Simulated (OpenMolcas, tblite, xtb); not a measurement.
# SiCNCl2 (SMILES N#C[Si](Cl)Cl): methods side by side

SiCNCl2 has 5 atoms, charge 0, and is taken as a doublet. SMILES: `N#C[Si](Cl)Cl`. The coordinates come from a PBE0-D4/def2-TZVP relaxation.

Quantity: the dipole moment, in D. The values are calculated.

```
          level            kind     program  value (D)   CPU time
       GFN1-xTB  semi-empirical      tblite       2.92          -
       GFN0-xTB  semi-empirical         xtb       6.11          -
   UHF/def2-SVP    Hartree–Fock  OpenMolcas       2.62      9.5 s
USVWN5/def2-SVP             LDA  OpenMolcas       2.49       21 s
  UPBE/def2-SVP             GGA  OpenMolcas       2.41       33 s
UM06-L/def2-SVP        meta-GGA  OpenMolcas       2.51       40 s
UBHLYP/def2-SVP   global hybrid  OpenMolcas       2.54       33 s
```

The values span 2.41 to 6.11 D. Magnitudes only. Times are those of the runs behind each value, whatever else they computed, on shared processors: orders of magnitude only.

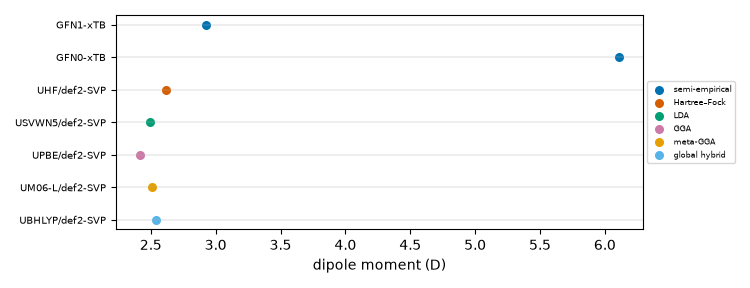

The values of the table, level by level.

Wall-clock times with 5 atoms in the input: OpenMolcas (5 runs), 9.6 to 40 s each on one thread of Arm Neoverse V1. The hosts were shared with other jobs.
